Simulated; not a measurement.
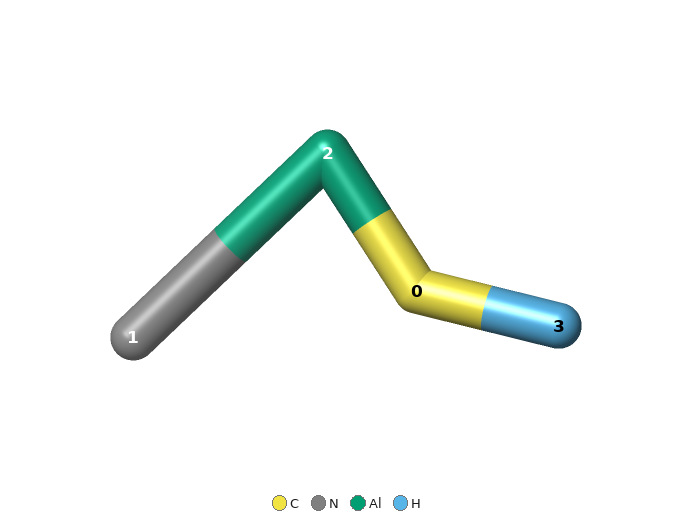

The structure as it stands in the input. Atoms are numbered from 0, in the order of the input.

Input file:

```yaml
crystal:
  periodic: [false, false, false]
  atoms:
    - {symbol: C, position_ang: [0.295228, -0.209362, 0.258934]}
    - {symbol: N, position_ang: [-1.650411, 0.355079, -0.491857]}
    - {symbol: Al, position_ang: [0.336477, 0.580785, -0.665217]}
    - {symbol: H, position_ang: [1.018707, -0.726502, 0.898140]}
basis:
  gaussian: {orbitals: def2-SVP}
magnetization: {spin_polarized: true, initial_magnetization: 1}
hamiltonian: {xc: pbe, dispersion: d4}
relax: {f_tol: 0.03, max_steps: 250}
```

It was started with:

```sh
dft run in.yaml --threads 2 --pin off --events-out ev --progress --plain --max-ram 4352MiB
```

What the program printed (its end):

```
mean field -9127.29087791 eV, -335.4217530634 hartree, gradient 2.3e-5 eV, S^2 0.752603; 2 other end points of the search recorded, 0 dependent functions left out
the calculation of the forces begins
reference -9127.29090798 eV, -335.4217541684 hartree; 14, 13 occupied and 37, 38 virtual orbitals, 581 factors
Total energy: -9127.36158451 eV, -335.4243514828 hartree
Atom 0 at     0.163471    -0.265012     0.317982 Å, force     0.000108     0.002752    -0.003190 eV/Å
Atom 1 at    -0.967266     0.028456    -0.077456 Å, force     0.000824     0.000407    -0.000446 eV/Å
Atom 2 at     0.195741     1.154988    -1.344452 Å, force    -0.000795    -0.002591     0.002993 eV/Å
Atom 3 at     0.608055    -0.918432     1.103926 Å, force    -0.000137    -0.000568     0.000643 eV/Å
Dipole moment:     0.183479    -0.159387     0.195134 e Å
```

Run time: the run behind this (4 atoms in its input) needed 16 s of wall time on 2 threads of Arm Neoverse V1. The host was shared with other jobs. The program was a development build.
